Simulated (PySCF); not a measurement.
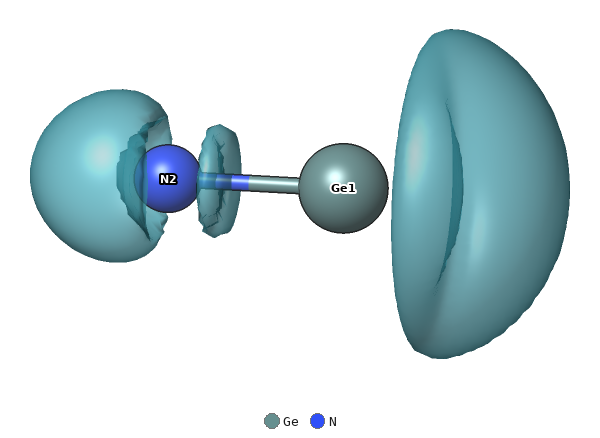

Figure. GeN (charge −1). Isosurface of the electron localisation function at 0.8 (cyan), seen from one side. Core shells and regions of very low density are left out.

These are results of PBE0/aug-pcseg-1, non-relativistic, at a bond length of 1.686 Å in PySCF 2.14.0, not measurements.

Q: Where are the electrons localised?

A: The surface consists of one lobe of the valence shell of N pointing towards Ge (polar bonds), one lobe on Ge, pointing away from the bonds (lone pairs) and one lobe on N, pointing away from the bonds (lone pairs).

Values along some short contacts:
Ge–N (1.69 Å): the ELF peaks at about 0.85 in the valence shell of N, 0.6 Å from its nucleus, and is about 0.30 at the midpoint.
